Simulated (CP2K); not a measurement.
**CH4ClFSi (SMILES FC([SiH3])Cl) at MNDOD**

Aim: the vertical ionisation energy of CH4ClFSi at MNDOD, from 2 runs. 

Program for the calculation: CP2K 2026.2.

4 further runs of the same task are left out: 3 that didn't finish, 1 set aside as unsound or not needed.

### 1 The system as given

The species is CH4ClFSi (8 atoms), meant as a singlet with charge 0. As SMILES, `FC([SiH3])Cl`. The coordinates come from a GFN2-xTB relaxation.

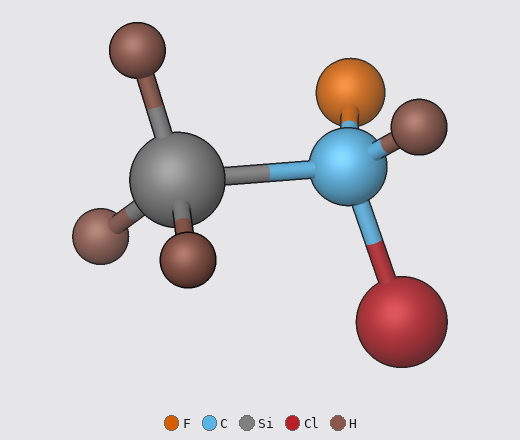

Viewed from a chosen angle; fluorine orange, carbon blue, silicon grey, chlorine red, hydrogen brown.

### 2 A single-point energy at MNDOD

File molecule.inp:

```
&GLOBAL
  PROJECT_NAME molecule
  RUN_TYPE ENERGY
  PRINT_LEVEL MEDIUM
&END GLOBAL

&FORCE_EVAL
  METHOD QS
  &DFT
    &QS
      METHOD MNDOD
      EPS_DEFAULT 1.0E-10
      &SE
        &COULOMB
          CUTOFF [angstrom] 50
          RC_RANGE [angstrom] 0
        &END COULOMB
        &EXCHANGE
          CUTOFF [angstrom] 50
          RC_RANGE [angstrom] 0
        &END EXCHANGE
      &END SE
    &END QS
    &POISSON
      PERIODIC NONE
      POISSON_SOLVER ANALYTIC
    &END POISSON
    &SCF
      SCF_GUESS ATOMIC
      EPS_SCF 1.0E-07
      MAX_SCF 40
      &OT
        MINIMIZER CG
        PRECONDITIONER FULL_ALL
      &END OT
      &OUTER_SCF
        EPS_SCF 1.0E-07
        MAX_SCF 5
      &END OUTER_SCF
    &END SCF
    &PRINT
      &MOMENTS
        PERIODIC F
        REFERENCE COM
        MAX_MOMENT 1
      &END MOMENTS
      &MO_CUBES
        NLUMO 3
        NHOMO -1
        WRITE_CUBE F
      &END MO_CUBES
      &HIRSHFELD OFF
      &END HIRSHFELD
    &END PRINT
  &END DFT
  &SUBSYS
    &CELL
      ABC 15.2 15.1 15.7
      PERIODIC NONE
    &END CELL
    &COORD
      F      5.988405     8.751315     8.030870
      C      7.083035     8.239415     7.394840
      Si     8.079625     7.073245     8.569020
      Cl     6.516465     7.285685     5.993880
      H      7.631375     9.094405     6.989930
      H      8.492185     7.894675     9.706120
      H      9.211595     6.603785     7.776890
      H      7.167755     6.005595     8.960050
    &END COORD
  &END SUBSYS
&END FORCE_EVAL
```

Launch:

```console
$ OMP_NUM_THREADS=1 cp2k.psmp molecule.inp > molecule.out
```

The log of the run:

```text
CP2K| version string:                                       CP2K version 2026.2
[...]
 GLOBAL| Method name                                                        CP2K
[...]
 GLOBAL| Run type                                                         ENERGY
[...]
                             - Atoms:                                          8
[...]
                             - Spherical basis functions:                     30
[...]
 Number of electrons:                                                         26
[...]
     1 OT CG       0.15E+00    0.0     0.23965018       -33.2949413928 -3.33E+01
[...]
     3 OT CG       0.38E+00    0.0     0.00000006       -37.3163712364 -3.59E-12
  *** SCF run converged in     3 steps ***
  Core-core repulsion energy [eV]:                           1571.12890920881728
  Core Hamiltonian energy [eV]:                             -1650.29516672941213
  Two-electron integral energy [eV]:                        -1872.52768865450389
  Electronic energy [eV]:                                   -2586.55901105666408
  Total energy [eV]:                                        -1015.43010184784703
  Atomic reference energy [eV]:                              1013.14425314921675
  Heat of formation [kcal/mol]:                               -52.71292742768190
[...]
 SE_DIPOLE| Moment [Debye]         -1.98393509      -0.00410194      -0.62419163
 SE_DIPOLE| Derivative [a.u.]       0.00000000       0.00000000       0.00000000
 *** WARNING in qs_scf_post_se.F:140 :: Printing of MO cube files not ***
 *** implemented for Semi-Empirical method.                           ***
 ENERGY| Total FORCE_EVAL ( QS ) energy [hartree]            -37.316371236415080
[...]
```

Wall time 1 s (1 thread of Arm Neoverse N1, shared host); peak memory 0.14 GiB.

### 3 The doublet cation

File run.inp:

```
&GLOBAL
   PROJECT run
   RUN_TYPE ENERGY
   PRINT_LEVEL MEDIUM
&END GLOBAL

&FORCE_EVAL
   METHOD QUICKSTEP
   &DFT
      CHARGE 1
      MULTIPLICITY 2
      UKS T
      &QS
         METHOD MNDOD
         EPS_DEFAULT 1.0E-10
         &SE
            &COULOMB
               CUTOFF [angstrom] 50
               RC_RANGE [angstrom] 0
            &END COULOMB
            &EXCHANGE
               CUTOFF [angstrom] 50
               RC_RANGE [angstrom] 0
            &END EXCHANGE
         &END SE
      &END QS
      &POISSON
         PERIODIC NONE
         POISSON_SOLVER ANALYTIC
      &END POISSON
      &SCF
         SCF_GUESS ATOMIC
         EPS_SCF 1.0E-07
         MAX_SCF 50
         &OT
            MINIMIZER DIIS
            PRECONDITIONER FULL_ALL
         &END OT
         &OUTER_SCF
            EPS_SCF 1.0E-07
            MAX_SCF 8
         &END OUTER_SCF
      &END SCF
      &PRINT
         &MOMENTS
            PERIODIC F
            REFERENCE COM
            MAX_MOMENT 1
         &END MOMENTS
         &MO_CUBES
            NLUMO 5
            NHOMO -1
            WRITE_CUBE F
         &END MO_CUBES
         &HIRSHFELD OFF
         &END HIRSHFELD
      &END PRINT
   &END DFT
   &SUBSYS
      &CELL
         ABC 15.2 15.1 15.7
         PERIODIC NONE
      &END CELL
      &COORD
         F      5.988405     8.751315     8.030870
         C      7.083035     8.239415     7.394840
         Si     8.079625     7.073245     8.569020
         Cl     6.516465     7.285685     5.993880
         H      7.631375     9.094405     6.989930
         H      8.492185     7.894675     9.706120
         H      9.211595     6.603785     7.776890
         H      7.167755     6.005595     8.960050
      &END COORD
   &END SUBSYS
&END FORCE_EVAL
```

Launch:

```console
$ OMP_NUM_THREADS=1 cp2k.psmp run.inp > run.out
```

The log of the run:

```text
CP2K| version string:                                       CP2K version 2026.2
[...]
 GLOBAL| Method name                                                        CP2K
[...]
 GLOBAL| Run type                                                         ENERGY
[...]
                             - Atoms:                                          8
[...]
                             - Spherical basis functions:                     30
[...]
 Number of electrons:                                                         13
[...]
     1 OT DIIS     0.15E+00    0.0     0.12530278       -32.9221105645 -3.29E+01
[...]
    25 OT DIIS     0.15E+00    0.0     0.00000005       -36.9166140948  8.22E-09
  *** SCF run converged in    25 steps ***
  Core-core repulsion energy [eV]:                           1571.12890920881728
  Core Hamiltonian energy [eV]:                             -1599.42723721553625
  Two-electron integral energy [eV]:                        -1952.50765762312130
  Electronic energy [eV]:                                   -2575.68106602709713
  Total energy [eV]:                                        -1004.55215681827985
  Atomic reference energy [eV]:                              1013.14425314921675
  Heat of formation [kcal/mol]:                               198.13846411432942
[...]
 SE_DIPOLE| Moment [Debye]         -1.16001386       0.59407349       3.16306896
 SE_DIPOLE| Derivative [a.u.]       0.00000000       0.00000000       0.00000000
 *** WARNING in qs_scf_post_se.F:140 :: Printing of MO cube files not ***
 *** implemented for Semi-Empirical method.                           ***
 ENERGY| Total FORCE_EVAL ( QS ) energy [hartree]            -36.916614094811777
[...]
```

Run time: 3.3 s. Hardware: 1 thread of Arm Neoverse N1, shared host; peak memory 0.14 GiB.

### 4 Results

At MNDOD:

| quantity | value |
| --- | --- |
| singlet CH4ClFSi: total energy | -37.31637 Eh |
| singlet CH4ClFSi: dipole moment | 2.08 D |
| singlet CH4ClFSi: heat of formation | -52.7 kcal/mol |
| doublet cation: total energy | -36.91661 Eh |
| doublet cation: heat of formation | 198.1 kcal/mol |
| vertical ionisation energy (to the doublet cation) | 10.878 eV |

In words: The vertical ionisation energy comes to 10.88 eV (251 kcal/mol).
